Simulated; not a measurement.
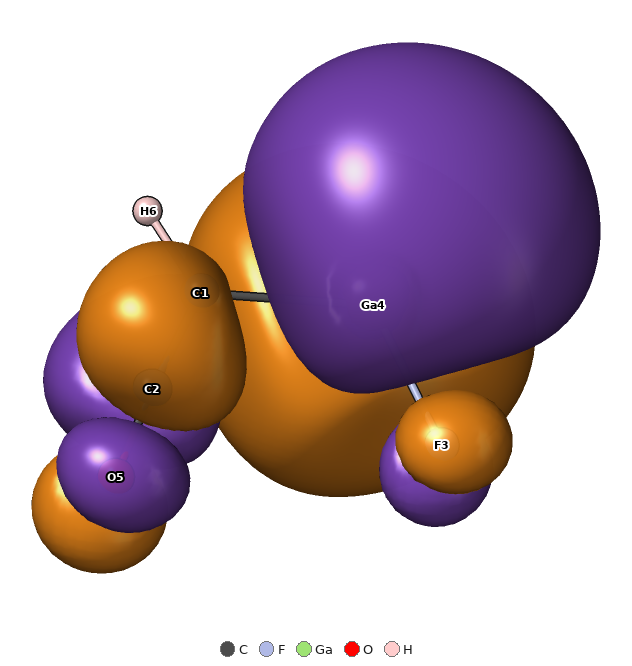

Figure 1: C2HFGaO (doublet). One frontier orbital at ±0.05 Å⁻³ᐟ² (orange and purple are the two phases), seen at a tilt.

Geometry: r2SCAN-D4/def2-SVP.

Method: isolated molecule in a Gaussian basis; Kohn-Sham density functional theory, functional PBE0.

```xyz
6

C     0.6809    0.8310   -0.1247
C    -0.1587    0.2302   -0.9445
F    -0.7356    3.4669   -1.0122
Ga    0.5266    2.7671    0.0026
O    -0.9318   -0.2275   -1.6865
H     1.4235    0.2792    0.4533
```

**Which orbital is it: HOMO (α) or LUMO (α)?**

The LUMO (α), at −1.69 eV. It lies mainly on Ga4 (about 75 %), C2 (about 10 %) and C1 (about 5 %); it changes sign across the molecular plane (π type).

The run behind this (6 atoms in its input) needed 12 s of wall time on 2 threads of Arm Neoverse V1. The host was shared with other jobs. The program was a development build.
